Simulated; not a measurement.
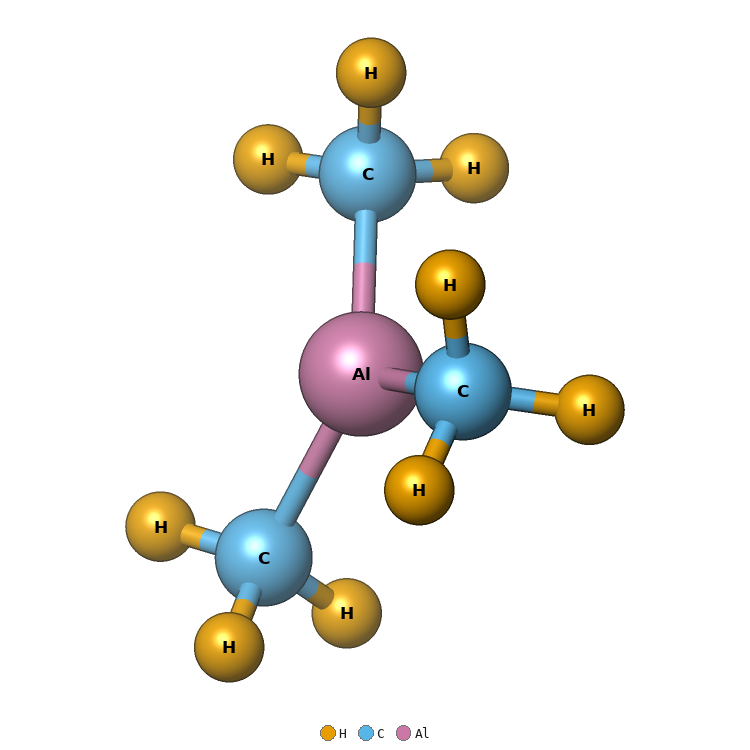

The computed geometry is a stationary point of PBE0-D4/def2-TZVP, a saddle point of order 1. Method: RKS PBE0-D4/def2-TZVPP.

Predict the main results.

The species is C3H9Al.
- HOMO energy (Kohn–Sham orbital): −7.53 eV
- LUMO energy (Kohn–Sham orbital): −0.37 eV
- HOMO–LUMO gap: 7.16 eV

Time and hardware: the PBE0-D4/def2-TZVPP run behind this (13 atoms in its input) needed 2.3 s (wall time) on 4 threads of AMD EPYC 7R13. The host was shared, so the time is rough. The program was a development build.
